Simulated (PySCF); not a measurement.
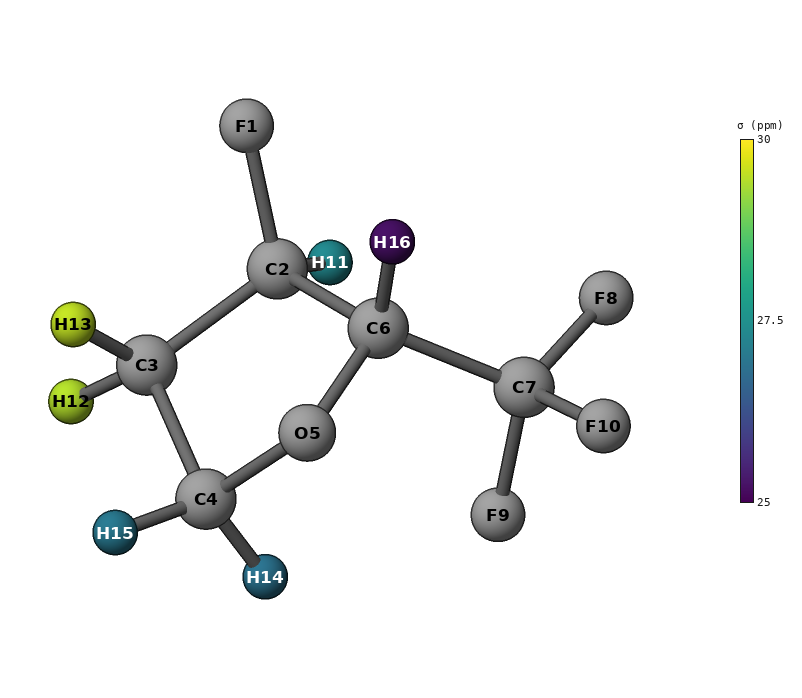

Atoms are coloured by their isotropic NMR shieldings (H only, the others grey). Geometry: a frame of a GFN2-xTB molecular-dynamics simulation, not a minimum. Properties computed with GIAO PBE0/pcSseg-1 NMR shielding, non-relativistic, gas phase (PySCF 2.14.0).

Give the isotropic NMR shieldings of the H atoms atom by atom.

```csv
atom,σ (ppm)
H11,27.34
H12,29.43
H13,29.52
H14,26.88
H15,27.00
H16,25.23
```

Run time: the PBE0/pcSseg-1 NMR shielding run behind this (16 atoms in its input) took 88 s (wall time) on one thread (processor not recorded).
